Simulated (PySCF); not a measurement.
**Excited-state calculation of C4H10OSi**

System: C4H10OSi, SMILES C=CC[SiH2]OC.
Method: TDDFT PBE0/def2-TZVP, vertical, gas phase, core orbitals frozen in the response (PySCF 2.14.0).

The geometry comes from this level: GFN2-xTB. It belongs to a series of runs on one base structure; here: PBE0/def2-TZVP; 6 states; aux def2-qzvpp-jkfit.

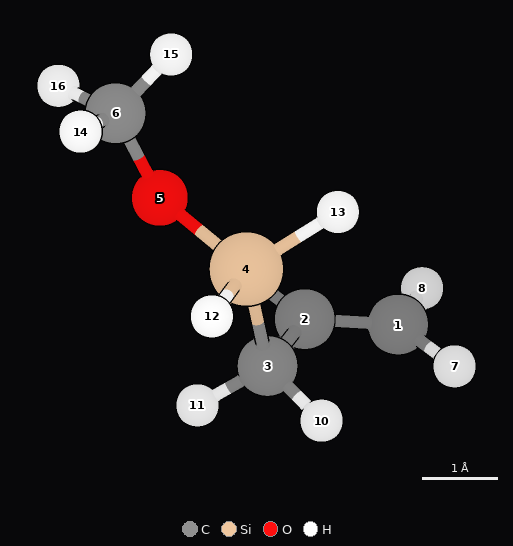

Fig. 1: The structure (ball-and-stick view, seen at a tilt; atoms are numbered from 1 in the order of the input). Bond lengths as drawn: C–C 1.32 to 1.49 Å, C–H 1.08 to 1.09 Å, C–O 1.39 Å, C–Si 1.90 Å, H–Si 1.47 Å and O–Si 1.62 Å.

## Results in brief

- outcome: converged
- total energy: −522.863929 hartree
- HOMO: −7.01 eV
- LUMO: 0.13 eV
- dipole moment: 1.01 D
- mean polarisability: 77.36 a.u.
- lowest excitation: 6.33 eV
- hardware: 1 CPU thread, shared host
- wall time: 33 s
- peak memory: 0.91 GiB

Settings chosen away from the usual ones: PBE0/def2-TZVP; 6 states; aux def2-qzvpp-jkfit.

## The input
```
{"job": {"kind": "uv", "xc": "PBE0", "basis": "def2-TZVP", "nstates": 6, "ntriplets": 0, "tda": false, "scf": {"aux": "def2-qzvpp-jkfit"}}, "charge": 0, "multiplicity": 1}
C     -2.823693     0.459323     0.696625
C     -1.641004     0.040046     1.109601
C     -0.906193    -1.118381     0.537146
Si     0.550199    -0.558216    -0.549258
O      1.505105     0.229164     0.498091
C      2.719758     0.865883     0.244176
H     -3.357736    -0.045716    -0.092354
H     -3.311484     1.316000     1.129668
H     -1.124503     0.566482     1.901258
H     -1.575340    -1.721069    -0.075117
H     -0.533799    -1.748975     1.344846
H      1.249121    -1.709676    -1.135672
H      0.109196     0.321119    -1.637506
H      3.446398     0.165562    -0.174713
H      2.586338     1.689313    -0.461509
H      3.100038     1.258085     1.188274
```

The first line tells a small driver script what to run in PySCF; the rest is the geometry in Å.

Run as:
```bash
OMP_NUM_THREADS=1 python <driver script> task.json out
```

## The program's output
```
final grid: 121688 points
cycle   1  E = -522.7581610580  dE =  5.470e-01  |g| = 7.361e-01  |ddm| = 2.819e+00
cycle   2  E = -522.6111825050  dE =  1.470e-01  |g| = 1.145e+00  |ddm| = 1.399e+00
cycle   3  E = -522.8611043159  dE = -2.499e-01  |g| = 1.160e-01  |ddm| = 9.971e-01
cycle   4  E = -522.8634068627  dE = -2.303e-03  |g| = 4.571e-02  |ddm| = 1.036e-01
cycle   5  E = -522.8639106037  dE = -5.037e-04  |g| = 8.625e-03  |ddm| = 3.752e-02
cycle   6  E = -522.8639230357  dE = -1.243e-05  |g| = 4.849e-03  |ddm| = 8.142e-03
cycle   7  E = -522.8639290993  dE = -6.064e-06  |g| = 5.097e-04  |ddm| = 3.345e-03
cycle   8  E = -522.8639291596  dE = -6.031e-08  |g| = 1.535e-04  |ddm| = 5.421e-04
cycle   9  E = -522.8639291650  dE = -5.361e-09  |g| = 3.848e-05  |ddm| = 1.283e-04
cycle  10  E = -522.8639291653  dE = -3.311e-10  |g| = 1.107e-05  |ddm| = 3.542e-05
converged SCF energy = -522.8639291653

Static polarisability (au): isotropic 77.363, principal 65.056 70.448 96.584

Singlet excitations
state   eV       nm        f      main configurations
  1   6.3312    195.8   0.18510   H->L 0.88, H->L+1 0.09
  2   6.9395    178.7   0.00209   H-1->L 0.89, H-1->L+1 0.09
  3   7.1311    173.9   0.11225   H->L+1 0.64, H->L+2 0.25
  4   7.2644    170.7   0.11590   H->L+2 0.71, H->L+1 0.20
  5   7.6878    161.3   0.01317   H-2->L 0.85
  6   7.8780    157.4   0.00463   H-1->L+1 0.85, H-1->L 0.09
```

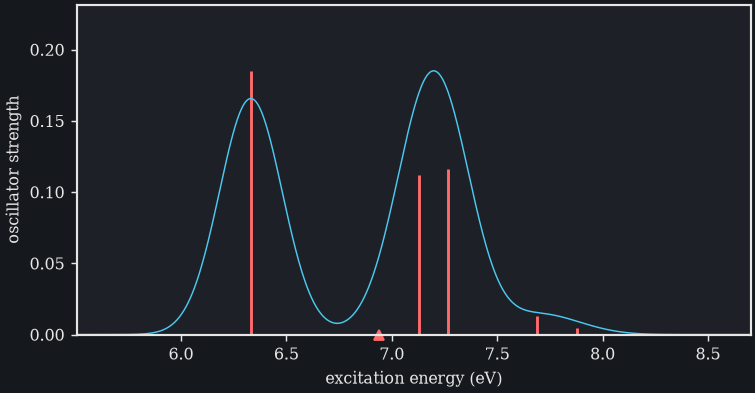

Fig. 2: Computed excitations as sticks (degenerate states added up, dark ones marked on the axis), with a Gaussian envelope of 0.35 eV full width at half maximum, scaled to the tallest. Of the 6 states the lowest lies at 6.33 eV (f = 0.185); the strongest line is at 6.33 eV, or 196 nm (f = 0.185).

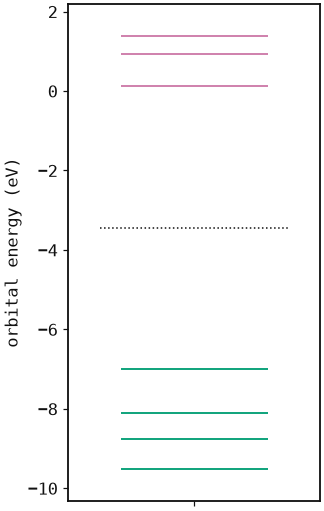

Fig. 3: Orbital energies near the frontier; the dotted line parts filled from empty levels, and levels within 0.02 eV of each other stand side by side. Highest filled −7.01 eV, lowest empty 0.13 eV, 7.14 eV apart.

Hardware: one thread of Arm Neoverse V1. The machine was shared with other jobs.
